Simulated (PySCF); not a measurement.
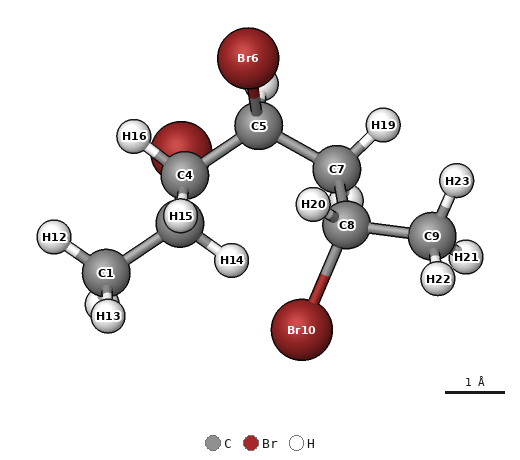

Fig. 1: The input geometry (ball-and-stick view, seen at a tilt; atoms are numbered from 1 in the order of the input).

Run report: C$_{7}$H$_{13}$Br$_{3}$, NMR shielding calculation

The run: NMR shielding calculation of C$_{7}$H$_{13}$Br$_{3}$. Method and program: GIAO OPBE/6-31G* NMR shielding, non-relativistic, gas phase (PySCF 2.14.0).

The geometry comes from this level: GFN2-xTB. Figures and captions count atoms from 1; the log counts them from 0 in places.

Input:
```
{"job": {"xc": "OPBE", "basis": "6-31G*", "kind": "nmr", "pop": false}, "charge": 0, "multiplicity": 1}
C      3.081251     0.813011     0.740953
C      1.962252     0.313473    -0.150549
Br     2.736160    -0.366587    -1.845682
C      1.154930    -0.789938     0.520121
C     -0.005643    -1.308408    -0.318795
Br    -0.788279    -2.871047     0.619987
C     -1.124500    -0.321475    -0.640219
C     -1.861143     0.264766     0.560675
C     -3.276756     0.684342     0.212425
Br    -0.910910     1.857528     1.268499
H      3.680036     1.559491     0.223871
H      3.731776    -0.005241     1.044243
H      2.653561     1.272406     1.630445
H      1.328651     1.146739    -0.455830
H      0.788649    -0.406655     1.475569
H      1.822959    -1.627932     0.740387
H      0.373223    -1.724533    -1.256094
H     -0.720751     0.480002    -1.264805
H     -1.863240    -0.853457    -1.247885
H     -1.870662    -0.441757     1.393676
H     -3.277183     1.393429    -0.613952
H     -3.762345     1.149691     1.067824
H     -3.856787    -0.190864    -0.076042
```

The first line tells a small driver script what to run in PySCF; the rest is the geometry in Å.

Launched with:
```bash
OMP_NUM_THREADS=1 python <driver script> task.json out
```

What the program printed:
```
coarse grid: 90392 points
cycle   1  E = -7998.1803496153  dE = -2.565e+00  |g| = 5.207e-01  |ddm| = 4.475e+00
cycle   2  E = -7998.1460590959  dE =  3.429e-02  |g| = 6.543e-01  |ddm| = 1.355e+00
cycle   3  E = -7998.2552178337  dE = -1.092e-01  |g| = 5.848e-02  |ddm| = 6.714e-01
cycle   4  E = -7998.2559219485  dE = -7.041e-04  |g| = 4.001e-02  |ddm| = 1.447e-01
cycle   5  E = -7998.2562967752  dE = -3.748e-04  |g| = 8.937e-03  |ddm| = 5.096e-02
cycle   6  E = -7998.2563156506  dE = -1.888e-05  |g| = 2.963e-03  |ddm| = 1.223e-02
cycle   7  E = -7998.2563173881  dE = -1.737e-06  |g| = 1.107e-03  |ddm| = 4.039e-03
final grid: 187520 points
cycle   8  E = -7998.2564776806  dE =  9.214e-07  |g| = 2.447e-03  |ddm| = 6.209e-03
cycle   9  E = -7998.2564717533  dE =  5.927e-06  |g| = 5.233e-03  |ddm| = 9.528e-03
cycle  10  E = -7998.2564793414  dE = -7.588e-06  |g| = 2.063e-04  |ddm| = 6.491e-03
cycle  11  E = -7998.2564793515  dE = -1.012e-08  |g| = 3.678e-05  |ddm| = 2.284e-04
cycle  12  E = -7998.2564793518  dE = -3.347e-10  |g| = 1.156e-05  |ddm| = 5.819e-05
```

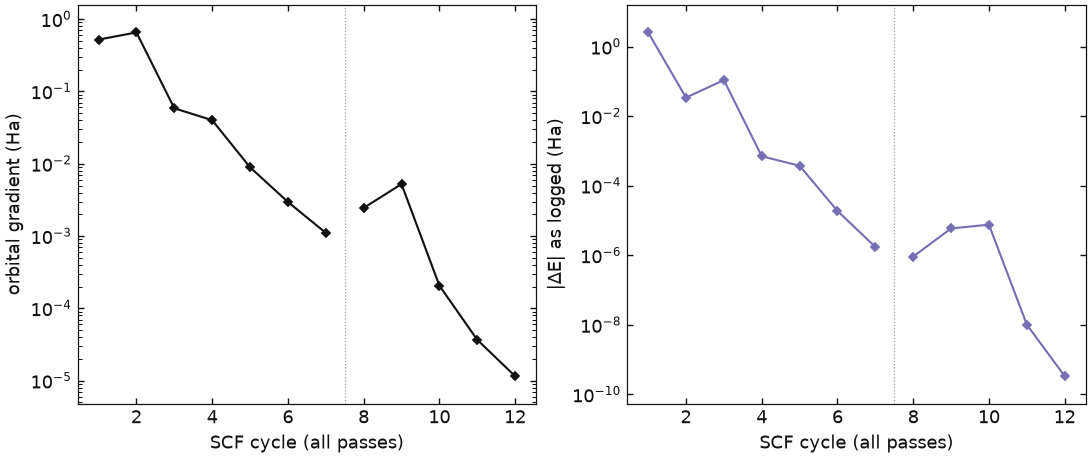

Fig. 2: Convergence of the self-consistent field: orbital gradient and size of the energy change against the SCF cycle. The dotted line marks the change from a coarse to the final integration grid. The first 7 cycles use a coarse grid, the final grid takes over at cycle 8, and the field converges after 12 cycles in all.

```
converged SCF energy = -7998.2564793518

GIAO shielding tensors (ppm)
atom      isotropic    diamagn.    paramagn.     s11        s22        s33       span
  0 C      169.125     247.905     -78.780    149.175    164.128    194.072     44.897
  1 C      136.888     247.189    -110.301     99.620    136.034    175.010     75.390
  2 Br    2244.220    3122.071    -877.851   1854.724   1889.899   2988.038   1133.314
  3 C      150.967     247.306     -96.339    130.166    141.488    181.247     51.082
  4 C      132.591     244.388    -111.797     96.674    131.051    170.047     73.373
  5 Br    2212.018    3122.473    -910.455   1570.963   2069.909   2995.182   1424.219
  6 C      152.215     247.480     -95.266    143.655    145.810    167.179     23.524
  7 C      139.634     244.452    -104.817    105.251    138.144    175.508     70.257
  8 C      167.130     247.926     -80.796    141.579    166.507    193.302     51.723
  9 Br    2135.731    3124.153    -988.422   1643.006   1817.280   2946.908   1303.902
 10 H       30.629      28.775       1.854     25.528     28.790     37.568     12.040
 11 H       30.870      29.285       1.585     27.519     28.622     36.469      8.950
 12 H       30.842      29.026       1.815     25.044     30.373     37.107     12.063
 13 H       27.737      30.455      -2.717     22.849     24.862     35.501     12.653
 14 H       29.260      31.201      -1.940     27.009     29.047     31.724      4.715
 15 H       30.097      31.652      -1.555     24.365     32.810     33.117      8.752
 16 H       27.380      29.581      -2.201     21.244     26.370     34.525     13.281
 17 H       29.577      30.801      -1.223     26.911     30.236     31.585      4.675
 18 H       30.074      31.892      -1.818     24.719     30.845     34.656      9.937
 19 H       27.517      30.094      -2.578     22.692     26.286     33.572     10.880
 20 H       30.625      28.984       1.641     27.109     28.551     36.214      9.104
 21 H       30.623      28.695       1.928     25.265     29.023     37.580     12.315
 22 H       31.026      29.017       2.009     25.465     29.171     38.442     12.977
```

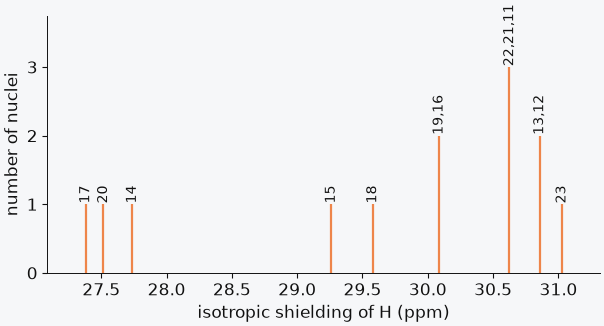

Fig. 3: Isotropic shieldings of the hydrogen nuclei in this fixed geometry, labelled by atom number; shielding grows to the right, so chemical shift grows to the left. The least shielded is H17 (27.4 ppm), the most shielded H23 (31.0 ppm).

Summary:

| quantity | value |
| --- | --- |
| outcome | converged |
| total energy | −7998.256479 hartree |
| HOMO | −6.46 eV |
| LUMO | −1.19 eV |
| dipole moment | 1.45 D |
| isotropic shielding, C | 132.6 to 169.1 ppm |
| isotropic shielding, Br | 2135.7 to 2244.2 ppm |
| isotropic shielding, H | 27.4 to 31.0 ppm |
| hardware | 1 CPU thread, shared host |
| wall time | 79 s |
| peak memory | 1.3 GiB |

Notes:

Spin–orbit coupling is left out, which matters for the heavy atoms.

Hardware: one thread of Arm Neoverse V2. The machine was shared with other jobs.
